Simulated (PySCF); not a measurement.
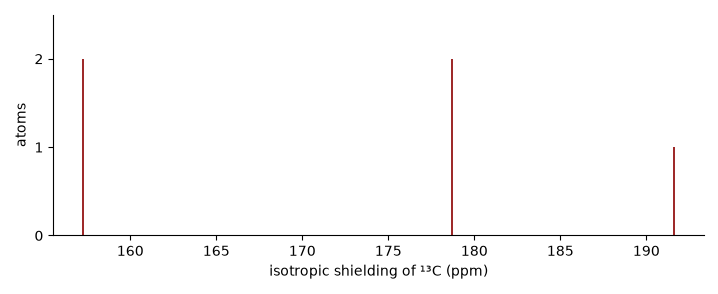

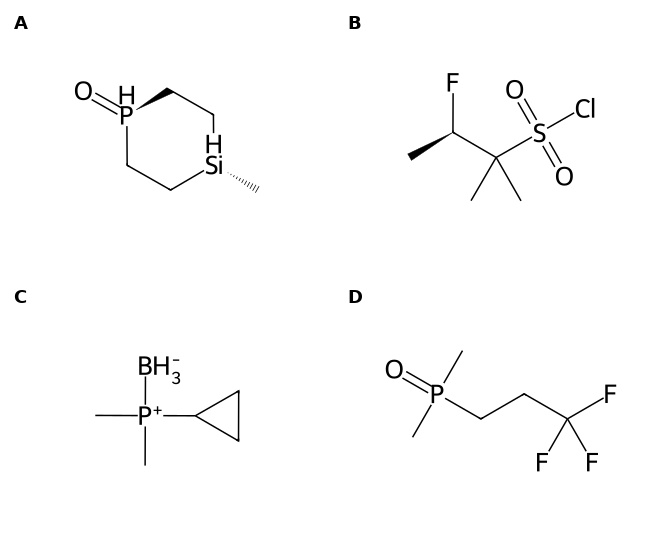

The sticks are computed shieldings of one of the molecules, for one fixed geometry (GFN2-xTB) with near-equal lines merged to their mean. Low shielding means a high chemical shift. Method: GIAO PBE0/pcSseg-1 NMR shielding, non-relativistic, gas phase (PySCF 2.14.0).

Match the spectrum to a structure.

Answer. A, `C[Si@H]1CC[P@H](=O)CC1`. Its 5 C atoms give lines at 157.2 (2 atoms), 178.7 (2 atoms), 191.6 ppm.

The geometry is semi-empirical. Around P, Si such bond lengths and angles can be off by a tenth of an ångström or more and by several degrees, and values that hang on the shape move with them.

Cost: 4 timed runs behind this (PBE0/pcSseg-1 NMR shielding; inputs of 20 to 21 atoms) needed 30 to 45 s of wall time each, on one thread of Arm Neoverse V1 or Arm Neoverse V2. The hosts were shared, so the times are rough.
